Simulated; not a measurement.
# Simulated STM of Fe(110)-(rectangular two-atom cell)-Tl, longbridge site

Aim: Tersoff-Hamann images and vacuum spectra of Fe(110)-(rectangular two-atom cell)-Tl, longbridge site.

Main program and level: unnamed code; plane-wave DFT, PBE-D3(BJ), built-in PAW, in the first sound run; inputs show where later runs differ.

## Step 1: Set-up

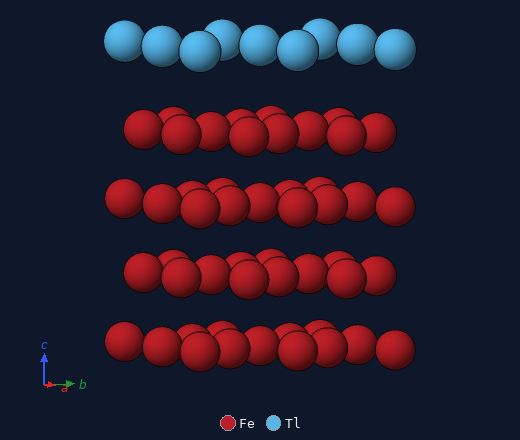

Start, viewed from the side, with the c axis up; iron red, thallium blue. 2×2×1 cells are drawn. Some periodic images of atoms are drawn too.

The cell holds 9 atoms: 8 Fe and 1 Tl. Its edges and angles: a = 4.059 Å, b = 2.870 Å, c = 25.521 Å, α = 90.0°, β = 90.0°, γ = 90.0°. Vacuum lies along c.

Structure file:

```cif
data_structure
_symmetry_space_group_name_H-M 'P 1'
_symmetry_Int_Tables_number 1
_cell_length_a 4.0588
_cell_length_b 2.8700
_cell_length_c 25.5214
_cell_angle_alpha 90.000
_cell_angle_beta 90.000
_cell_angle_gamma 90.000
_cell_volume 297.29
loop_
_atom_site_label
_atom_site_type_symbol
_atom_site_fract_x
_atom_site_fract_y
_atom_site_fract_z
_atom_site_occupancy
Fe1 Fe 0.00000 0.00000 0.33305 1
Fe2 Fe 0.50000 0.50000 0.33305 1
Fe3 Fe 0.00000 0.50000 0.41257 1
Fe4 Fe 0.50000 0.00000 0.41257 1
Fe5 Fe 0.00000 0.00000 0.49209 1
Fe6 Fe 0.50000 0.50000 0.49209 1
Fe7 Fe 0.00000 0.50000 0.57161 1
Fe8 Fe 0.50000 0.00000 0.57161 1
Tl9 Tl 0.00000 0.00000 0.66695 1
```

## Step 2: Relaxing the slab

The structure is relaxed first, because levels and dipoles at a surface follow the positions of the outer atoms.

input.yaml

```yaml
crystal:
  lattice:
    - [4.058792924, 0.0, 0.0]
    - [0.0, 2.87, 0.0]
    - [0.0, 0.0, 25.5214158449]
  atoms:
    - { symbol: Fe, position: [0.0, 0.0, 0.3330536226], spin: 2.5 }
    - { symbol: Fe, position: [0.5, 0.5, 0.3330536226], spin: 2.5 }
    - { symbol: Fe, position: [0.0, 0.5, 0.4125710159], spin: 2.5 }
    - { symbol: Fe, position: [0.5, 0.0, 0.4125710159], spin: 2.5 }
    - { symbol: Fe, position: [0.0, 0.0, 0.4920884092], spin: 2.5 }
    - { symbol: Fe, position: [0.5, 0.5, 0.4920884092], spin: 2.5 }
    - { symbol: Fe, position: [0.0, 0.5, 0.5716058025], spin: 2.5 }
    - { symbol: Fe, position: [0.5, 0.0, 0.5716058025], spin: 2.5 }
    - { symbol: Tl, position: [0.0, 0.0, 0.6669463774] }
magnetization:
  spin_polarized: true
kpoints:
  mp_grid: { grid: [7, 10, 1] }
hamiltonian:
  xc: pbe
  dispersion: d3bj
scf:
  occupations: { method: fermi_dirac, width: 0.1 }
  convergence: { dr2_threshold: 1.0e-08 }
efield:
  axis: 3
  dipole_correction: true
  ramp_position: 0.97
  ramp_width: 0.06
relax:
  f_tol: 0.015
  max_steps: 90
  constraints: [{ sites: [0, 1, 2, 3] }]
output:
  write_potential: true
  write_density: true
  volumetric_format: npy
```

On the command line:

```
$ dft run input.yaml --threads 4 --pin off --max-ram 12288MiB --backend cpu --events-out ev --progress --plain --runs-dir out
```

Numbers of over 12 decimals in the logs are rounded to 6 here.

The log of the run:

```text
Engine: dft, aarch64-unknown-linux-gnu
Pseudopotentials: kind: paw
Pseudopotential: Fe, paw, valence charge 16, recommended cutoff 420 eV (normal), Fe.paw
Pseudopotential: Tl, paw, valence charge 13, recommended cutoff 420 eV (normal), Tl.paw
Functional definition: PBE
  parameter kappa = 0.804
  parameter beta = 0.066725
  exchange = pbe_x(kappa = kappa, mu = beta*pi^2/3)
  correlation = pbe_c(beta = beta)
Crystal: 9 atoms, lattice volume = 297.292 Å³
Basis set: ecut = 420 eV, 5809 PW (Γ), exchange–correlation on 60×40×360 points (8 copies of the dense FFT grid, shifted against one another)
Bands: 97, of which v1, the nominal top of the filled ones, is band 71 counted from 1 (70 counted from 0)
Symmetry: 4 space group operations
k-points: 24 of 70
Non-local potential: Fe, projectors of the file, l = 0: 3, l = 1: 2, l = 2: 3, l = 3: 1
Non-local potential: Tl, projectors of the file, l = 0: 2, l = 1: 2, l = 2: 2, l = 3: 1
PAW form: soft (Blöchl's): semilocal exchange-correlation on the pseudo side does not see the compensation charge
PAW one-centre angular grid: Fe, 590 points (default); XC on 64 Gauss nodes
PAW one-centre angular grid: Tl, 590 points (default); XC on 64 Gauss nodes
Initial density: superposition of atomic densities (neutral atoms: chi_scale 0, normalization atom)
Starting moments: Σ|m| = 20 μB on 8 of 9 sites
Initial wavefunctions: pseudopotential atomic-orbital guess
Functional: x = pbe(κ = 0.804, μ = 0.219515), c = pbe(β = 0.066725)
SCF iter   1: F=—  HF=-47286.148462 eV  |F-HF|=—  |Δ(HF+E_count)|=         —  Δρ=3.83e-2 (↑1.39e-2 ↓3.83e-2)  dr2=3.88e1  dr2_m=9.20e-1  M=19.215 μB ∫|m|=19.482 μB  β_m=1.00  ethr=3.10e-3  p=-0.000 e·Å  D=-6.14e-7 V/Å  ΔV_dip=0.00 eV  dr2_dipole=5.97e0  V_vac-E_F(+/−)=7.36/7.36 eV  ⟨swp⟩=10.5  Hψ=23681  notcnv=0  defer=123
Mixer restart at iter 1: flushing history
efield: sawtooth ramp at fractional position 0.9700 (set: `efield.ramp_position`, or a place that a band, a saddle search or an elastic batch's reference lends), width 0.0600; the density the first Hamiltonian is built on has a dipole p = -0.000 e·Å; the dipole correction subtracts the counter field D = -6.14e-7 V/Å, which shifts the + side's vacuum level by +0.00 eV against the − side's; the planar-averaged density in the ramp window peaks in size at 1.3e-5 e/Å³
preconditioner: auto → LDOS  [metal: Δε(μ)=0.010 eV  Ē_g=7.440 eV  σ=0.100 eV  W_gap=0.02  n_scr=66 (ndim 8)  ℏωp=18.9 eV  f_vac=0.538  D(μ)=10.04/eV (n_scr^D=68)]
spin=Collinear: LDOS preconditioning applied to the charge; magnetization (m = ρ↑ − ρ↓) channel mixes plain (no charge-response kernel on spin).
SCF iter   2: F=—  HF=-47283.354017 eV  |F-HF|=—  |Δ(HF+E_count)|=    2.79e0  Δρ=1.43e-2 (↑1.43e-2 ↓8.20e-3)  dr2=8.55e0  dr2_m=1.43e-1  M=19.136 μB ∫|m|=19.909 μB  β_m=0.34  ethr=3.10e-3  p=0.014 e·Å  D=8.65e-3 V/Å  ΔV_dip=-0.22 eV  dr2_dipole=1.86e0  V_vac-E_F(+/−)=6.15/6.37 eV  ⟨swp⟩=2.7  Hψ=7973  notcnv=0  defer=348
density mixer auto → msr1: a metal under ldos (density of states about μ 2.42 of a free-electron gas's, 66 screened modes)
SCF iter   3: F=—  HF=-47285.577290 eV  |F-HF|=—  |Δ(HF+E_count)|=    2.22e0  Δρ=6.11e-3 (↑6.11e-3 ↓3.82e-3)  dr2=1.22e0  dr2_m=2.81e-2  M=18.968 μB ∫|m|=19.986 μB  β_m=0.41  ethr=3.10e-3  p=0.031 e·Å  D=1.91e-2 V/Å  ΔV_dip=-0.49 eV  dr2_dipole=3.38e-1  V_vac-E_F(+/−)=5.14/5.62 eV  ⟨swp⟩=2.3  Hψ=6288  notcnv=0  defer=360
SCF iter   4: F=—  HF=-47286.975854 eV  |F-HF|=—  |Δ(HF+E_count)|=    1.40e0  Δρ=4.26e-3 (↑4.26e-3 ↓3.15e-3)  dr2=7.03e-2  dr2_m=2.57e-2  M=19.065 μB ∫|m|=20.184 μB  β_m=0.59  ethr=8.66e-4  p=0.047 e·Å  D=2.84e-2 V/Å  ΔV_dip=-0.72 eV  dr2_dipole=1.60e-4  V_vac-E_F(+/−)=4.40/5.12 eV  ⟨swp⟩=2.8  Hψ=7198  notcnv=0  defer=354
SCF iter   5: F=—  HF=-47287.433441 eV  |F-HF|=—  |Δ(HF+E_count)|=         —  Δρ=6.71e-3 (↑6.71e-3 ↓4.08e-3)  dr2=6.22e-2  dr2_m=7.34e-2  M=19.657 μB ∫|m|=20.740 μB  β_m=0.59  ethr=4.99e-5  p=0.044 e·Å  D=2.69e-2 V/Å  ΔV_dip=-0.69 eV  dr2_dipole=2.03e-2  V_vac-E_F(+/−)=4.24/4.92 eV  ⟨swp⟩=2.3  Hψ=9335  notcnv=0  defer=354
SCF iter   6: F=—  HF=-47287.455860 eV  |F-HF|=—  |Δ(HF+E_count)|=   2.24e-2  Δρ=2.48e-3 (↑2.48e-3 ↓2.19e-3)  dr2=9.70e-3  dr2_m=1.37e-2  M=19.642 μB ∫|m|=20.742 μB  β_m=0.79  ethr=4.41e-5  p=0.038 e·Å  D=2.34e-2 V/Å  ΔV_dip=-0.60 eV  dr2_dipole=4.20e-3  V_vac-E_F(+/−)=4.24/4.84 eV  ⟨swp⟩=2.1  Hψ=6948  notcnv=0  defer=359
SCF iter   7: F=—  HF=-47287.466358 eV  |F-HF|=—  |Δ(HF+E_count)|=   1.05e-2  Δρ=2.35e-3 (↑2.35e-3 ↓8.19e-4)  dr2=2.11e-2  dr2_m=3.56e-3  M=19.732 μB ∫|m|=20.838 μB  β_m=0.61  ethr=6.88e-6  p=0.033 e·Å  D=2.03e-2 V/Å  ΔV_dip=-0.52 eV  dr2_dipole=4.50e-4  V_vac-E_F(+/−)=4.25/4.77 eV  ⟨swp⟩=2.8  Hψ=9325  notcnv=0  defer=360
SCF iter   8: F=—  HF=-47287.461085 eV  |F-HF|=—  |Δ(HF+E_count)|=   5.27e-3  Δρ=3.76e-4 (↑3.76e-4 ↓1.69e-4)  dr2=3.17e-4  dr2_m=1.37e-4  M=19.708 μB ∫|m|=20.818 μB  β_m=0.65  ethr=6.88e-6  p=0.031 e·Å  D=1.88e-2 V/Å  ΔV_dip=-0.48 eV  dr2_dipole=1.25e-6  V_vac-E_F(+/−)=4.26/4.74 eV  ⟨swp⟩=2.5  Hψ=8456  notcnv=0  defer=360
SCF iter   9: F=—  HF=-47287.461046 eV  |F-HF|=—  |Δ(HF+E_count)|=   3.85e-5  Δρ=1.13e-4 (↑7.11e-5 ↓1.13e-4)  dr2=6.06e-5  dr2_m=1.54e-5  M=19.710 μB ∫|m|=20.820 μB  β_m=0.69  ethr=2.25e-7  p=0.031 e·Å  D=1.86e-2 V/Å  ΔV_dip=-0.48 eV  dr2_dipole=1.01e-5  V_vac-E_F(+/−)=4.26/4.74 eV  ⟨swp⟩=3.4  Hψ=8861  notcnv=0  defer=360
SCF iter  10: F=—  HF=-47287.461065 eV  |F-HF|=—  |Δ(HF+E_count)|=   1.92e-5  Δρ=3.58e-5 (↑3.58e-5 ↓3.33e-5)  dr2=8.30e-6  dr2_m=8.22e-7  M=19.712 μB ∫|m|=20.821 μB  β_m=0.81  ethr=4.30e-8  p=0.030 e·Å  D=1.83e-2 V/Å  ΔV_dip=-0.47 eV  dr2_dipole=6.04e-8  V_vac-E_F(+/−)=4.26/4.73 eV  ⟨swp⟩=2.0  Hψ=6227  notcnv=0  defer=360
SCF iter  11: F=—  HF=-47287.461068 eV  |F-HF|=—  |Δ(HF+E_count)|=   2.63e-6  Δρ=3.90e-5 (↑3.90e-5 ↓1.25e-5)  dr2=4.98e-6  dr2_m=8.59e-7  M=19.715 μB ∫|m|=20.824 μB  β_m=0.68  ethr=5.89e-9  p=0.030 e·Å  D=1.82e-2 V/Å  ΔV_dip=-0.46 eV  dr2_dipole=6.83e-7  V_vac-E_F(+/−)=4.26/4.73 eV  ⟨swp⟩=2.8  Hψ=8404  notcnv=0  defer=360
SCF iter  12: F=—  HF=-47287.461067 eV  |F-HF|=—  |Δ(HF+E_count)|=   1.10e-6  Δρ=1.20e-5 (↑1.20e-5 ↓4.28e-6)  dr2=5.20e-7  dr2_m=9.79e-8  M=19.715 μB ∫|m|=20.824 μB  β_m=0.61  ethr=3.53e-9  p=0.030 e·Å  D=1.82e-2 V/Å  ΔV_dip=-0.46 eV  dr2_dipole=1.95e-8  V_vac-E_F(+/−)=4.26/4.73 eV  ⟨swp⟩=2.3  Hψ=7062  notcnv=0  defer=360
[...]
efield: sawtooth ramp at fractional position 0.9700 (set: `efield.ramp_position`, or a place that a band, a saddle search or an elastic batch's reference lends), width 0.0600; the density the first Hamiltonian is built on has a dipole p = 0.030 e·Å; the dipole correction subtracts the counter field D = 1.81e-2 V/Å, which shifts the + side's vacuum level by -0.46 eV against the − side's; the planar-averaged density in the ramp window peaks in size at 2.1e-5 e/Å³
preconditioner: auto → LDOS  [metal: Δε(μ)=0.003 eV  Ē_g=7.321 eV  σ=0.100 eV  W_gap=0.01  n_scr=28 (ndim 8)  ℏωp=18.9 eV  f_vac=0.548  D(μ)=9.13/eV (n_scr^D=62)]
spin=Collinear: LDOS preconditioning applied to the charge; magnetization (m = ρ↑ − ρ↓) channel mixes plain (no charge-response kernel on spin).
SCF iter   2: F=—  HF=-47287.509344 eV  |F-HF|=—  |Δ(HF+E_count)|=   3.87e-5  Δρ=3.04e-5 (↑3.01e-5 ↓3.04e-5)  dr2=1.64e-5  dr2_m=4.04e-7  M=19.324 μB ∫|m|=20.384 μB  β_m=0.34  ethr=3.25e-8  p=0.030 e·Å  D=1.81e-2 V/Å  ΔV_dip=-0.46 eV  dr2_dipole=5.72e-6  V_vac-E_F(+/−)=4.26/4.72 eV  ⟨swp⟩=2.0  Hψ=7850  notcnv=0  defer=347
density mixer auto → msr1: a metal under ldos (density of states about μ 2.32 of a free-electron gas's, 66 screened modes)
SCF iter   3: F=—  HF=-47287.509344 eV  |F-HF|=—  |Δ(HF+E_count)|=   1.35e-7  Δρ=2.47e-5 (↑2.47e-5 ↓1.23e-5)  dr2=4.57e-6  dr2_m=3.57e-7  M=19.324 μB ∫|m|=20.385 μB  β_m=0.60  ethr=1.17e-8  p=0.030 e·Å  D=1.81e-2 V/Å  ΔV_dip=-0.46 eV  dr2_dipole=1.43e-6  V_vac-E_F(+/−)=4.26/4.72 eV  ⟨swp⟩=1.5  Hψ=4872  notcnv=0  defer=347
SCF iter   4: F=—  HF=-47287.509346 eV  |F-HF|=—  |Δ(HF+E_count)|=   1.94e-6  Δρ=1.24e-5 (↑1.24e-5 ↓6.57e-6)  dr2=1.42e-6  dr2_m=1.18e-7  M=19.324 μB ∫|m|=20.385 μB  β_m=0.57  ethr=3.24e-9  p=0.030 e·Å  D=1.81e-2 V/Å  ΔV_dip=-0.46 eV  dr2_dipole=1.67e-7  V_vac-E_F(+/−)=4.26/4.72 eV  ⟨swp⟩=2.0  Hψ=6269  notcnv=0  defer=347
SCF iter   5: F=—  HF=-47287.509346 eV  |F-HF|=—  |Δ(HF+E_count)|=   2.10e-7  Δρ=7.73e-6 (↑7.73e-6 ↓3.65e-6)  dr2=1.20e-7  dr2_m=7.45e-8  M=19.324 μB ∫|m|=20.385 μB  β_m=0.67  ethr=1.01e-9  p=0.030 e·Å  D=1.81e-2 V/Å  ΔV_dip=-0.46 eV  dr2_dipole=2.68e-8  V_vac-E_F(+/−)=4.26/4.72 eV  ⟨swp⟩=2.1  Hψ=7176  notcnv=0  defer=346
SCF iter   6: F=—  HF=-47287.509346 eV  |F-HF|=—  |Δ(HF+E_count)|=   6.62e-8  Δρ=2.95e-6 (↑2.95e-6 ↓2.06e-6)  dr2=7.27e-8  dr2_m=7.70e-9  M=19.324 μB ∫|m|=20.385 μB  β_m=0.57  ethr=8.53e-11  p=0.030 e·Å  D=1.81e-2 V/Å  ΔV_dip=-0.46 eV  dr2_dipole=2.84e-10  V_vac-E_F(+/−)=4.26/4.72 eV  ⟨swp⟩=3.3  Hψ=9647  notcnv=0  defer=346
SCF iter   7: F=—  HF=-47287.509346 eV  |F-HF|=—  |Δ(HF+E_count)|=   4.07e-9  Δρ=9.52e-7 (↑8.35e-7 ↓9.52e-7)  dr2=7.34e-9  dr2_m=9.73e-10  M=19.324 μB ∫|m|=20.385 μB  β_m=0.57  ethr=5.16e-11  p=0.030 e·Å  D=1.81e-2 V/Å  ΔV_dip=-0.46 eV  dr2_dipole=1.17e-9  V_vac-E_F(+/−)=4.26/4.72 eV  ⟨swp⟩=2.0  Hψ=6249  notcnv=0  defer=346
SCF iter   8: F=-47287.509346 eV  HF=-47287.509346 eV  |F-HF|=4.53e-9  |Δ(HF+E_count)|=   6.95e-9  Δρ=8.83e-7 (↑5.64e-7 ↓8.83e-7)  dr2=7.85e-9  dr2_m=3.55e-10  M=19.324 μB ∫|m|=20.385 μB  ethr=5.21e-12  p=0.030 e·Å  D=1.81e-2 V/Å  ΔV_dip=-0.46 eV  dr2_dipole=1.19e-10  V_vac-E_F(+/−)=4.26/4.72 eV  ⟨swp⟩=6.9  Hψ=26399  notcnv=0
SCF 4 converged in 8 iterations: F = -47287.509346 eV  dr2 = 7.85e-9
relax step   4: F+E_penalty+E_count = -47287.50934643 eV  Δ(F+E_penalty+E_count) = -2.304e-5 eV  max|allowed force component| = 2.649e-3 eV/Å  Δτ_max = 0.0024 Å  (8 SCF iters, accepted)
NSCF: frozen V_eff on 24 k-points
the band table was solved once a step of the walk had ended and its energy, with any forces and stress, was formed, with the checks that follow a solve (25520 applications of the Hamiltonian). They found nothing against the state; the energy, forces and stress were not computed again (output.eigenvalues in the input reference)
WARN: The output density's exchange-correlation potential varies sharply where the density is thin. Do not read a vacuum level from v_tot or v_xc, or from such a field of the output density. On a cell that repeats whose density bears no net charge and no dipole along the vacuum's axis use v_es (v_loc + v_h of the components); under efield.dipole_correction with no amplitude use v_es + v_field, which holds any externa [...]
SCF converged after 8 iterations
Magnetization: 19.3239 μB (80.1620 up, 60.8380 down)
Absolute magnetization: 20.3869 μB (∫|ρ↑−ρ↓|, with the PAW one-centre terms)
Spin contamination: 0.4487 ħ² per cell (⟨S²⟩ above its minimum at these occupations)
Per-site moments (μB) at R_I (Å): [(2.653985, 1.025266), (2.653810, 1.025266), (2.359214, 1.004911), (2.385656, 1.011915), (2.260194, 0.990341), (2.350546, 1.007464), (2.328379, 0.990341), (2.519327, 1.007464), (-0.023940, 1.177167)]
Free energy (F): -47287.509346 eV
Harris-Foulkes:  -47287.509346 eV  (|F-HF|=4.53e-9)
Internal energy: -47287.202001 eV  (E = F + TS)
E sigma→0 (E₀):  -47287.355673 eV
Entropy (-TS):   -0.307346 eV (-34.150 meV/atom)
Fermi energy:    4.069403 eV
Dipole field:    D = 0.018122 V/Å  (p = 0.029773 e·Å, saw-weighted, corrected)
Work function:   Φ+ = 4.2588 eV   Φ− = 4.7213 eV
Levels:          The Fermi level and band energies are counted from a zero that moves with the ramp; work functions are not
--- Per-component energies (eV) ---
  E_band       = -3607.820020
  E_kinetic    = 3128.424099
  E_local      = -290006.800202  (includes V_loc(G=0)·N_el)
  E_nonlocal   = 2081.354608
  E_hartree    = 142608.004650
  E_xc         = -1166.286892
  E_vxc        = -1346.365823  (∫ρ·V_xc dr)
  E_paw        = -21105.965344  (= ΣΔE_a)
  E_vpaw       = -2682.397133  (= ΣTr[D̂ρ^β])
  E_aug_tail   = 0.006629  (compensation charges beyond the density's cutoff)
  E_efield     = 0.000270  (sawtooth field / dipole correction)
  E_vefield    = 1.953936  (∫n·V_field dr)
  E_ewald      = 117176.517529
  E_disp       = -2.457348  (pairwise vdW)
  E_smearing   = -0.307346  (= −TS)
  E_closure    = -0.000000  (closes the sum)
  Σ components = -47287.509346   (vs F -47287.509346, Δ=0.00e0)
--- Forces (eV/Å), atoms counted from 1 ---
  atom   1  Fe     0.00000000     0.00000000     0.37971740
  atom   2  Fe     0.00000000     0.00000000     0.37348909
  atom   3  Fe     0.00000000     0.00000000    -0.41193123
  atom   4  Fe     0.00000000     0.00000000    -0.34315329
  atom   5  Fe     0.00000000     0.00000000     0.00162732
  atom   6  Fe     0.00000000     0.00000000    -0.00044801
  atom   7  Fe     0.00000000     0.00000000    -0.00221238
  atom   8  Fe     0.00000000     0.00000000     0.00264919
  atom   9  Tl     0.00000000     0.00000000     0.00024444
  max |Σ_I F_I| component: 1.75e-5 eV/Å
--- Band table (eV; the first three rows and the last of 48) ---
  k-point 0 ↑: bands = [... 67 lower, 2.9002, 2.9085, 2.9412, 3.0029, 3.0049, 3.0878, 3.2463, 3.2932, ... 22 higher]
  k-point 1 ↑: bands = [... 67 lower, 2.8872, 2.8972, 2.9276, 2.9965, 3.0004, 3.0544, 3.0940, 3.4299, ... 22 higher]
  k-point 2 ↑: bands = [... 67 lower, 2.8850, 2.9098, 2.9355, 2.9790, 3.0197, 3.0332, 3.1090, 3.1107, ... 22 higher]
  k-point 23 ↓: bands = [... 67 lower, 5.6092, 5.6378, 5.6597, 5.7221, 5.7255, 5.9919, 6.0367, 6.0605, ... 22 higher]
--- Relaxed structure (4 steps of the walk, 4 accepted, 0 SCFs on fresh bases) ---
  F+E_penalty+E_count = -47287.50934643 eV   max|allowed force component| = 2.649e-3 eV/Å
  atoms:
    - { symbol: Fe, position: [0.0, 0.0, 0.333054] }
    - { symbol: Fe, position: [0.5, 0.5, 0.333054] }
    - { symbol: Fe, position: [0.0, 0.5, 0.412571] }
    - { symbol: Fe, position: [0.5, 0.0, 0.412571] }
    - { symbol: Fe, position: [0.0, 0.0, 0.489708] }
    - { symbol: Fe, position: [0.5, 0.5, 0.490530] }
    - { symbol: Fe, position: [0.0, 0.5, 0.565126] }
    - { symbol: Fe, position: [0.5, 0.0, 0.567967] }
    - { symbol: Tl, position: [0.0, 0.0, 0.661778] }
```

Run time: 3.8 min. Hardware: 4 threads of Arm Neoverse V1, shared host; peak memory 1.6 GiB.

Step by step:

| step | energy less that of the first step (eV) | largest force component (eV/Å) |
| --- | --- | --- |
| 1 | 0.0000 | 0.5949 |
| 2 | -0.0331 | 0.3228 |
| 3 | -0.0483 | 0.0151 |
| 4 | -0.0483 | 0.0026 |

The run keeps the 4 symmetry operations that it works with, so distortions that break them were not tested.

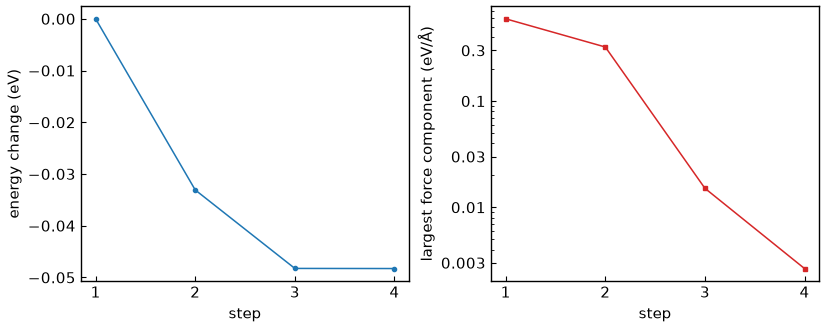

Energy and largest force along the relaxation.

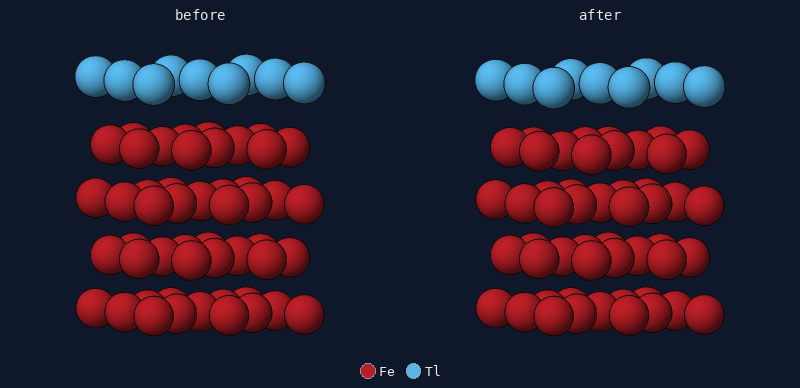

Before and after, at one scale.

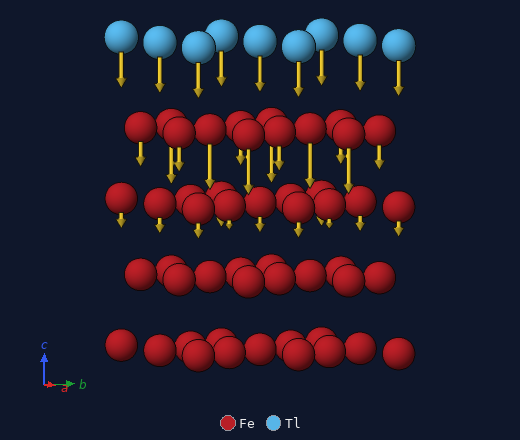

Displacements in the relaxation, exaggerated; the longest in the cell stands for 0.17 Å. 2×2×1 cells are drawn. Some periodic images of atoms are drawn too.

The atoms that moved most (Å):

| atom | dx | dy | dz | length |
| --- | --- | --- | --- | --- |
| Fe7 | 0.000 | 0.000 | -0.165 | 0.165 |
| Tl9 | 0.000 | 0.000 | -0.132 | 0.132 |
| Fe8 | 0.000 | 0.000 | -0.093 | 0.093 |
| Fe5 | 0.000 | 0.000 | -0.061 | 0.061 |
| Fe6 | 0.000 | 0.000 | -0.040 | 0.040 |

Numbers from this step:

```
energy at zero smearing        : -47287.3557 eV
total moment                   : 19.32 μB
work function, upper face      : 4.259 eV
work function, lower face      : 4.721 eV
dipole along the normal        : 0.02977 e·Å
step between the vacuum levels : -0.4625 eV
```

Site moment by atom:

| atom | site moment (μB) |
| --- | --- |
| Fe1 | 2.65 |
| Fe2 | 2.65 |
| Fe3 | 2.36 |
| Fe4 | 2.39 |
| Fe5 | 2.26 |
| Fe6 | 2.35 |
| Fe7 | 2.33 |
| Fe8 | 2.52 |
| Tl9 | -0.02 |

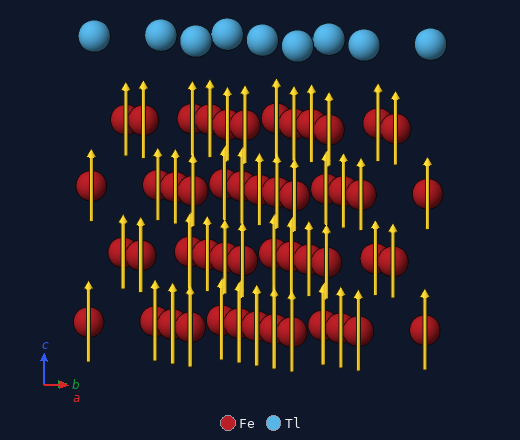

Site moment as arrows, the longest 2.65 μB. Up and down stand for the sign. Arrows give size and sign along the axis of quantisation, drawn up and down the page. 2×2×1 cells are drawn. Some periodic images of atoms are drawn too.

The relaxation took 4 steps and lowered the energy by 0.048 eV; the largest force on the free atoms ends at 0.0026 eV/Å.

The work function of the upper face is 4.26 eV.

(Continued in part 2 of 4.)

[Logs are printed without paths, hosts, clocks, repeated set-up lines and the standing remarks that a program may print on its own settings, such as how far it seeks lower states.]

[Hosts, paths, dates, database ids (printed as entryN), source tags and the programs' standing remarks are cut or masked in the printed files.]
